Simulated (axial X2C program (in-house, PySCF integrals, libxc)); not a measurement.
## Run report: RaO, relativistic diatomic calculation

System: RaO, single determinant with Ω = 1 (not the lowest found).
Method: PBE0, two-component X2C with atomic mean-field Coulomb and Gaunt terms, Ra dyall-v3z, O dyall-v3z (cores contracted) (axial X2C program (in-house, PySCF integrals, libxc)).

## The input
```
{"zs": [88, 8], "q": 0, "bas": ["dyall-v3z", "dyall-v3z"], "levels": ["PBE0", "HF", "PBE50", "BHandHLYP"], "cc": false, "r0": 2.3, "npts": 10, "nst": 2, "ntry": 6}
```

The line is the task of a batch: nuclear charges, charge, bases, the levels to run, a first guess of the distance and further settings. This report covers PBE0 with spin-orbit coupling. The log is that of the reference distance 2.025 Å, started from orbitals converged before.

Hardware: 1 thread of Arm Neoverse N1, 98 GiB of memory available, shared host.

The run was one of a batch that the task file lists, launched with:
```bash
python <driver script> task.json out
```

## Log
```
two-component X2C + atomic mean field  PBE0
basis functions 208  fitting functions 1152  grid points 5078
iter        total energy     max residual
   1     -25074.519717473     1.03e-05
   2     -25074.519717473     3.42e-07
converged
one-electron -34457.25762666  Coulomb 9681.28039912  exact exchange -112.34884956  xc functional -344.13910429  nuclear repulsion 183.97074394  atomic mean-field constant -26.02528003
```

## The points of the curve

| R (Å) | E (hartree) | dipole (D; origin at the first atom, positive when the second is positive) | highest filled (eV) | lowest empty (eV) |
| --- | --- | --- | --- | --- |
| 1.762 | −25074.454928 | −1.00 | −3.24 | −3.92 |
| 1.843 | −25074.484946 | −1.43 | −3.28 | −3.83 |
| 1.903 | −25074.500730 | −1.74 | −3.31 | −3.72 |
| 1.964 | −25074.512015 | −2.05 | −3.35 | −3.60 |
| 2.025 | −25074.519717 | −2.36 | −3.40 | −3.47 |
| 2.096 | −25074.525065 | −2.73 | −3.45 | −3.31 |
| 2.167 | −25074.527335 | −3.11 | −3.51 | −3.15 |
| 2.258 | −25074.526856 | −3.61 | −3.59 | −2.94 |
| 2.369 | −25074.522627 | −4.24 | −3.70 | −2.71 |

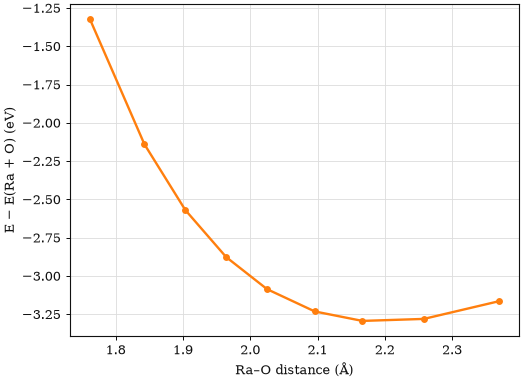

Fig. 1: Energy at 9 bond lengths, for one set of occupations held fixed; the line joins the points. A polynomial of degree 6 through 8 points gives rₑ = 2.198 Å, ωₑ = 454.3 cm⁻¹, ωₑxₑ = 1.8 cm⁻¹ and Bₑ = 0.2336 cm⁻¹. The minimum lies 3.30 eV below Ra + O, each computed as one determinant at the same level.

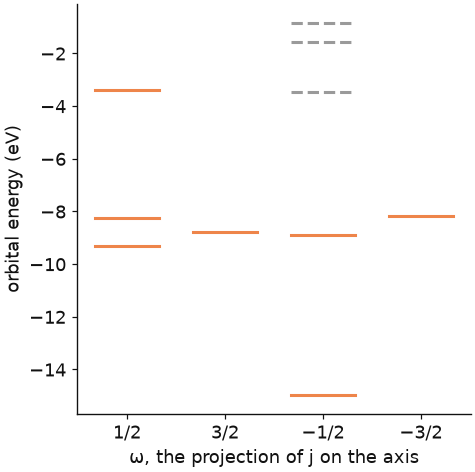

Fig. 2: Orbital energies near the frontier at 2.02 Å, filled (solid) and empty (dashed). The highest filled spinor (1/2; 86 % Ra s, 7 % Ra p) lies at −3.40 eV, the lowest empty one (−1/2; 65 % O p, 15 % Ra d) at −3.47 eV.

## Results in brief

- outcome: converged
- bond length rₑ: 2.198 Å
- ωₑ: 454.3 cm⁻¹
- energy at the minimum: −25074.52755 hartree
- depth below the fragments: 3.30 eV
- wall time: 25 s
- peak memory: 0.46 GiB

## Remarks

To bear in mind: 9 of the 10 points asked for were kept; at some distances an empty level lies below a filled one, since the occupations are held fixed.
